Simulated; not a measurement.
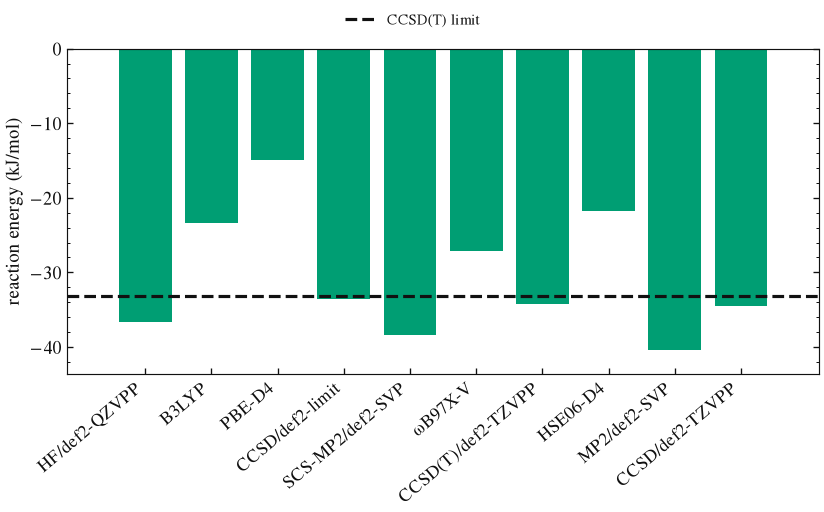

Electronic reaction energy of Si₂H₄O₂F₂ (O[Si](O)(F)[SiH2]F) + CH₅FSi (C[SiH2]F) → CH₆F₂Si₂ (F[SiH2]C[SiH2]F) + SiH₃O₂F (O[SiH](O)F) (SMILES in brackets) at several levels (functionals in def2-TZVPP unless a basis is named), isolated molecules at PBE0-D4 triple-zeta geometries, minima by their frequencies, no zero-point or thermal terms. The line is frozen-core CCSD(T) at the basis limit (MP2 extrapolated from triple and quadruple zeta, plus CCSD(T) less MP2 in a smaller set). No dispersion term is added to B3LYP. The distance of SCS-MP2/def2-SVP, CCSD(T)/def2-TZVPP, MP2/def2-SVP and CCSD/def2-TZVPP to the limit includes basis error.

### What range do the values span, the line included?

From −40.3 kJ/mol (MP2/def2-SVP) to −15.0 kJ/mol (PBE-D4).

### Give the values.

```
             level  kJ/mol  less CCSD(T) limit
     HF/def2-QZVPP   −36.6                −3.4
             B3LYP   −23.4                 9.8
            PBE-D4   −15.0                18.2
   CCSD/def2-limit   −33.6                −0.4
  SCS-MP2/def2-SVP   −38.4                −5.2
           ωB97X-V   −27.1                 6.1
CCSD(T)/def2-TZVPP   −34.2                −1.0
          HSE06-D4   −21.8                11.4
      MP2/def2-SVP   −40.3                −7.2
   CCSD/def2-TZVPP   −34.6                −1.4
     CCSD(T) limit   −33.2                 0.0
```

Known limits of this run: one conformer of each flexible molecule.
